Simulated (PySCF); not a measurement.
**Ways to converge the SCF of SbSe⁻ (triplet)**

Do solver options change the result for SbSe⁻ (triplet), or only the number of cycles?

Computed with PySCF 2.14.0. Level: each script names its method and basis.

7 further runs of the same task are left out: 3 for a known fault of the program, 4 that didn't finish.

### 1 Where the work starts

SbSe⁻ (triplet): 2 atoms, charge -1, spin multiplicity 3.

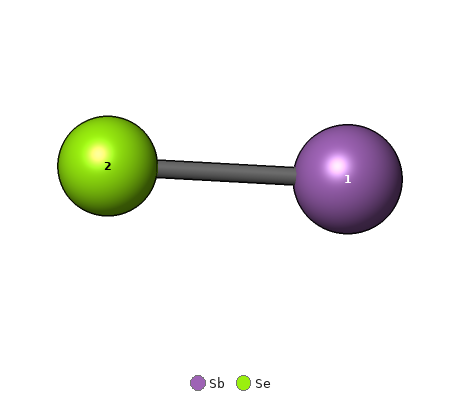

Start geometry, drawn with antimony purple, selenium green; atoms are numbered from 1 in the order of the file.

### 2 The base run

Input file input.py:

```python
from pyscf import gto, scf, mp

mol = gto.M(
    atom='Sb 0 0 0; Se 0 0 2.58',
    basis='x2c-svpall',
    charge=-1,
    spin=2,
    verbose=4,
)
mf = scf.UHF(mol)
mf = mf.sfx2c1e()
mf.kernel()
mp.MP2(mf, frozen=27).kernel()
mf.dip_moment()
print('orbital energies (hartree):', [e[max(0, n-3):n+3].round(4) for e, n in zip(mf.mo_energy, mol.nelec)])
```

Run with:

```sh
OMP_NUM_THREADS=1 python input.py
```

The log of this run is left out.

In short: E(SCF) = -8905.116369 Eh, 14 cycles, E(MP2) − E(SCF) = -0.31990 Eh, ⟨S²⟩ = 2.025.

The bond length is a typed value, not an optimised one. The dipole of an ion depends on the origin. The triplet is typed in the script; nothing here shows that it is the ground state.

### 3 Damping 0.8

Variant 1 changes damping: none → 0.8.

Edit input.py of step 2 so:

```diff
@@ -11,2 +11,4 @@
 mf = mf.sfx2c1e()
+mf.damp = 0.8
+mf.diis_start_cycle = 8
 mf.kernel()
```

Run with:

```sh
OMP_NUM_THREADS=1 python input.py
```

What it wrote:

```text
PySCF version 2.14.0

[INPUT] verbose = 4
[INPUT] num. atoms = 2
[INPUT] num. electrons = 86
[INPUT] charge = -1
[INPUT] spin (= nelec alpha-beta = 2S) = 2
[INPUT] symmetry False subgroup None
[INPUT] Mole.unit = angstrom
[INPUT] Symbol           X                Y                Z      unit          X                Y                Z       unit  Magmom
[INPUT]  1 Sb     0.000000000000   0.000000000000   0.000000000000 AA    0.000000000000   0.000000000000   0.000000000000 Bohr   0.0
[INPUT]  2 Se     0.000000000000   0.000000000000   2.580000000000 AA    0.000000000000   0.000000000000   4.875493401378 Bohr   0.0

nuclear repulsion = 355.656311525302
number of shells = 6
number of NR pGTOs = 179
number of NR cGTOs = 68
basis = x2c-svpall
ecp = {}

******** <class 'pyscf.x2c.sfx2c1e.sfX2C1eUHF'> ********
method = sfX2C1eUHF
initial guess = minao
damping factor = 0.8
level_shift factor = 0
DIIS = <class 'pyscf.scf.diis.CDIIS'>
diis_start_cycle = 8
diis_space = 8
diis_damp = 0
SCF conv_tol = 1e-09
SCF conv_tol_grad = None
SCF max_cycles = 50
direct_scf = True
direct_scf_tol = 1e-13
number electrons alpha = 44  beta = 42

******** <class 'pyscf.x2c.sfx2c1e.SpinFreeX2CHelper'> ********
approx = 1e
xuncontract = 1
Set gradient conv threshold to 3.16228e-05
init E= -8904.66833178344
[... the frontier-level lines of each cycle are left out ...]

cycle= 1 E= -8905.07394405143  delta_E= -0.406  |g|= 0.206  |ddm|= 1.42
cycle= 2 E= -8905.09506203999  delta_E= -0.0211  |g|= 0.136  |ddm|= 0.141
cycle= 3 E= -8905.10356529887  delta_E= -0.0085  |g|= 0.0976  |ddm|= 0.0886
cycle= 4 E= -8905.10761883786  delta_E= -0.00405  |g|= 0.0752  |ddm|= 0.0608
cycle= 5 E= -8905.10989799331  delta_E= -0.00228  |g|= 0.0606  |ddm|= 0.0452
cycle= 6 E= -8905.11135036691  delta_E= -0.00145  |g|= 0.0502  |ddm|= 0.0356
cycle= 7 E= -8905.11235643491  delta_E= -0.00101  |g|= 0.0424  |ddm|= 0.0292
cycle= 8 E= -8905.11491086452  delta_E= -0.00255  |g|= 0.017  |ddm|= 0.119
cycle= 9 E= -8905.11561350899  delta_E= -0.000703  |g|= 0.0113  |ddm|= 0.0503
cycle= 10 E= -8905.1159088212  delta_E= -0.000295  |g|= 0.00735  |ddm|= 0.0325
cycle= 11 E= -8905.11616434379  delta_E= -0.000256  |g|= 0.00439  |ddm|= 0.037
cycle= 12 E= -8905.11629239533  delta_E= -0.000128  |g|= 0.00276  |ddm|= 0.0302
cycle= 13 E= -8905.11635307531  delta_E= -6.07e-05  |g|= 0.00116  |ddm|= 0.0309
cycle= 14 E= -8905.11636139445  delta_E= -8.32e-06  |g|= 0.0008  |ddm|= 0.00854
cycle= 15 E= -8905.11636624224  delta_E= -4.85e-06  |g|= 0.000515  |ddm|= 0.00751
cycle= 16 E= -8905.11636880796  delta_E= -2.57e-06  |g|= 0.000152  |ddm|= 0.00801
cycle= 17 E= -8905.11636895912  delta_E= -1.51e-07  |g|= 4.87e-05  |ddm|= 0.00195
cycle= 18 E= -8905.11636896646  delta_E= -7.34e-09  |g|= 1.43e-05  |ddm|= 0.000323
cycle= 19 E= -8905.116368967  delta_E= -5.48e-10  |g|= 4.13e-06  |ddm|= 7.94e-05
Extra cycle  E= -8905.11636896702  delta_E= -1.82e-11  |g|= 2.14e-06  |ddm|= 1.03e-05
converged SCF energy = -8905.11636896702  <S^2> = 2.024878  2S+1 = 3.0165398

******** <class 'pyscf.mp.ump2.UMP2'> ********
nocc = (np.int64(17), np.int64(15)), nmo = (41, 41)
frozen orbitals 27
E(UMP2) = -8905.43626980906  E_corr = -0.319900842038436
E(SCS-UMP2) = -8905.40985266961  E_corr = -0.293483702587095
E_corr(same-spin) = -0.104304585991187
E_corr(oppo-spin) = -0.215596256047249
Dipole moment(X, Y, Z, Debye): -0.00000,  0.00000, -8.50343
orbital energies (hartree): [array([-0.1471, -0.0749, -0.0749,  0.2906,  0.4576,  0.621 ]), array([-0.1321, -0.0898, -0.0898,  0.2311,  0.2311,  0.316 ])]
```

Run time: 2.9 s. Hardware: 1 thread of Arm Neoverse V1, shared host.

Outcome: E(SCF) = -8905.116369 Eh (no change), 19 cycles, E(MP2) − E(SCF) = -0.31990 Eh, ⟨S²⟩ = 2.025.

The script also starts DIIS later, which adds to the count of cycles.

### 4 Damping 0.95

Variant 2 changes damping: none → 0.95.

Edit input.py of step 2 so:

```diff
@@ -11,2 +11,4 @@
 mf = mf.sfx2c1e()
+mf.damp = 0.95
+mf.diis_start_cycle = 8
 mf.kernel()
```

Run with:

```sh
OMP_NUM_THREADS=1 python input.py
```

What it wrote:

```text
[... 23 set-up lines left out, the same as in an earlier log ...]
damping factor = 0.95
[... 16 set-up lines left out, the same as in an earlier log ...]
init E= -8904.66833178344
[... the frontier-level lines of each cycle are left out ...]

cycle= 1 E= -8905.07394405143  delta_E= -0.406  |g|= 0.206  |ddm|= 1.42
cycle= 2 E= -8905.08034127858  delta_E= -0.0064  |g|= 0.188  |ddm|= 0.0367
cycle= 3 E= -8905.0855224249  delta_E= -0.00518  |g|= 0.171  |ddm|= 0.0329
cycle= 4 E= -8905.08974112148  delta_E= -0.00422  |g|= 0.157  |ddm|= 0.0296
cycle= 5 E= -8905.09319685261  delta_E= -0.00346  |g|= 0.144  |ddm|= 0.0267
cycle= 6 E= -8905.09604613718  delta_E= -0.00285  |g|= 0.133  |ddm|= 0.0242
cycle= 7 E= -8905.09841167427  delta_E= -0.00237  |g|= 0.123  |ddm|= 0.022
cycle= 8 E= -8905.11021538039  delta_E= -0.0118  |g|= 0.0778  |ddm|= 0.356
cycle= 9 E= -8905.11349683463  delta_E= -0.00328  |g|= 0.0626  |ddm|= 0.198
cycle= 10 E= -8905.11543034575  delta_E= -0.00193  |g|= 0.0116  |ddm|= 0.0778
cycle= 11 E= -8905.11591411999  delta_E= -0.000484  |g|= 0.00666  |ddm|= 0.0478
cycle= 12 E= -8905.11616700916  delta_E= -0.000253  |g|= 0.00445  |ddm|= 0.0371
cycle= 13 E= -8905.11632913301  delta_E= -0.000162  |g|= 0.00193  |ddm|= 0.0448
cycle= 14 E= -8905.11635375082  delta_E= -2.46e-05  |g|= 0.00114  |ddm|= 0.0167
cycle= 15 E= -8905.11636233229  delta_E= -8.58e-06  |g|= 0.000761  |ddm|= 0.00928
cycle= 16 E= -8905.11636703225  delta_E= -4.7e-06  |g|= 0.000435  |ddm|= 0.00778
cycle= 17 E= -8905.11636886208  delta_E= -1.83e-06  |g|= 0.000138  |ddm|= 0.0069
cycle= 18 E= -8905.11636896244  delta_E= -1e-07  |g|= 3.69e-05  |ddm|= 0.00154
cycle= 19 E= -8905.11636896682  delta_E= -4.38e-09  |g|= 1.1e-05  |ddm|= 0.00028
cycle= 20 E= -8905.11636896701  delta_E= -1.87e-10  |g|= 3.52e-06  |ddm|= 4.58e-05
Extra cycle  E= -8905.11636896703  delta_E= -2.18e-11  |g|= 1.87e-06  |ddm|= 7.58e-06
converged SCF energy = -8905.11636896703  <S^2> = 2.0248781  2S+1 = 3.0165398

******** <class 'pyscf.mp.ump2.UMP2'> ********
nocc = (np.int64(17), np.int64(15)), nmo = (41, 41)
frozen orbitals 27
E(UMP2) = -8905.43627006458  E_corr = -0.31990109754925
E(SCS-UMP2) = -8905.40985287562  E_corr = -0.293483908587884
E_corr(same-spin) = -0.104304702082172
E_corr(oppo-spin) = -0.215596395467078
Dipole moment(X, Y, Z, Debye): -0.00000,  0.00000, -8.50340
orbital energies (hartree): [array([-0.1471, -0.0749, -0.0749,  0.2906,  0.4576,  0.621 ]), array([-0.1321, -0.0898, -0.0898,  0.2311,  0.2311,  0.316 ])]
```

Run time: 2.9 s. Hardware: 1 thread of Arm Neoverse V1, shared host.

Result: E(SCF) = -8905.116369 Eh (no change), 20 cycles, E(MP2) − E(SCF) = -0.31990 Eh, ⟨S²⟩ = 2.025.

The script also starts DIIS later, which adds to the count of cycles.

### 5 Convergence threshold 1e-07 hartree

Variant 3 changes convergence threshold: default → 1e-07 hartree.

Edit input.py of step 2 so:

```diff
@@ -11,2 +11,3 @@
 mf = mf.sfx2c1e()
+mf.conv_tol = 1e-07
 mf.kernel()
```

Run with:

```sh
OMP_NUM_THREADS=1 python input.py
```

What it wrote:

```text
[... 23 set-up lines left out, the same as in an earlier log ...]
damping factor = 0
[... 2 set-up lines left out, the same as in an earlier log ...]
diis_start_cycle = 1
[... 2 set-up lines left out, the same as in an earlier log ...]
SCF conv_tol = 1e-07
[... 9 set-up lines left out, the same as in an earlier log ...]
Set gradient conv threshold to 0.000316228
init E= -8904.66833178344
[... the frontier-level lines of each cycle are left out ...]

cycle= 1 E= -8905.07394405143  delta_E= -0.406  |g|= 0.206  |ddm|= 1.42
cycle= 2 E= -8905.09815866548  delta_E= -0.0242  |g|= 0.158  |ddm|= 0.605
cycle= 3 E= -8905.11412849416  delta_E= -0.016  |g|= 0.0282  |ddm|= 0.24
cycle= 4 E= -8905.11532547132  delta_E= -0.0012  |g|= 0.0131  |ddm|= 0.0646
cycle= 5 E= -8905.11591209712  delta_E= -0.000587  |g|= 0.00674  |ddm|= 0.0561
cycle= 6 E= -8905.11620108381  delta_E= -0.000289  |g|= 0.00403  |ddm|= 0.0444
cycle= 7 E= -8905.11632502277  delta_E= -0.000124  |g|= 0.00203  |ddm|= 0.0363
cycle= 8 E= -8905.11635374579  delta_E= -2.87e-05  |g|= 0.00113  |ddm|= 0.0185
cycle= 9 E= -8905.11636202365  delta_E= -8.28e-06  |g|= 0.000776  |ddm|= 0.009
cycle= 10 E= -8905.11636672559  delta_E= -4.7e-06  |g|= 0.000463  |ddm|= 0.00736
cycle= 11 E= -8905.11636885132  delta_E= -2.13e-06  |g|= 0.000142  |ddm|= 0.00759
cycle= 12 E= -8905.11636896379  delta_E= -1.12e-07  |g|= 3.38e-05  |ddm|= 0.00168
cycle= 13 E= -8905.11636896622  delta_E= -2.43e-09  |g|= 2.26e-05  |ddm|= 0.00027
Extra cycle  E= -8905.11636896669  delta_E= -4.75e-10  |g|= 1.44e-05  |ddm|= 6.04e-05
converged SCF energy = -8905.11636896669  <S^2> = 2.0248767  2S+1 = 3.0165389

******** <class 'pyscf.mp.ump2.UMP2'> ********
nocc = (np.int64(17), np.int64(15)), nmo = (41, 41)
frozen orbitals 27
E(UMP2) = -8905.43626777609  E_corr = -0.319898809396925
E(SCS-UMP2) = -8905.40985102748  E_corr = -0.293482060785916
E_corr(same-spin) = -0.104303665950454
E_corr(oppo-spin) = -0.215595143446471
Dipole moment(X, Y, Z, Debye): -0.00000,  0.00000, -8.50363
orbital energies (hartree): [array([-0.1471, -0.0749, -0.0749,  0.2906,  0.4576,  0.621 ]), array([-0.1321, -0.0898, -0.0898,  0.2311,  0.2311,  0.316 ])]
```

It took 2.7 s on 1 thread of Arm Neoverse V1, shared host.

Outcome: E(SCF) = -8905.116369 Eh (no change), 13 cycles, E(MP2) − E(SCF) = -0.31990 Eh, ⟨S²⟩ = 2.025.

### 6 All runs together

```
                                run  E(SCF) (hartree)  from base (eV)  cycles  gap, α spin (eV)                           after the SCF
                               base      -8905.116369               0      14              9.95  MP2 correlation -8.705 eV, core frozen
                        damping 0.8      -8905.116369          0.0000      19              9.95  MP2 correlation -8.705 eV, core frozen
                       damping 0.95      -8905.116369          0.0000      20              9.95  MP2 correlation -8.705 eV, core frozen
convergence threshold 1e-07 hartree      -8905.116369          0.0000      13              9.95  MP2 correlation -8.705 eV, core frozen
```

Wall time on 1 thread of Arm Neoverse V1, shared host, start-up included: base 2.8 s; damping 0.8 2.9 s; damping 0.95 2.9 s; convergence threshold 1e-07 hartree 2.7 s.

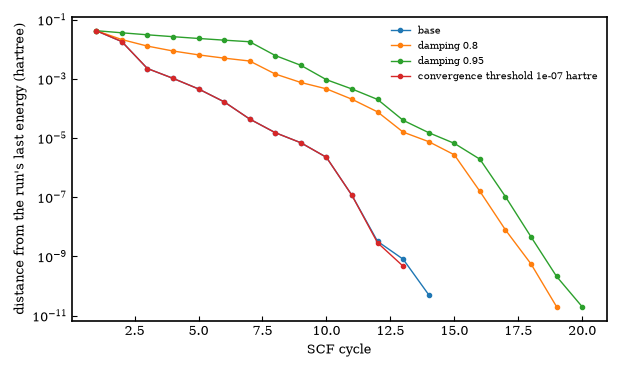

Convergence of the SCF energy, run by run.

**Reading.** With damping 0.8 or damping 0.95 or convergence threshold 1e-07 hartree the SCF ends at the base energy. The base needs 14 cycles and the run with damping 0.95 needs 20.
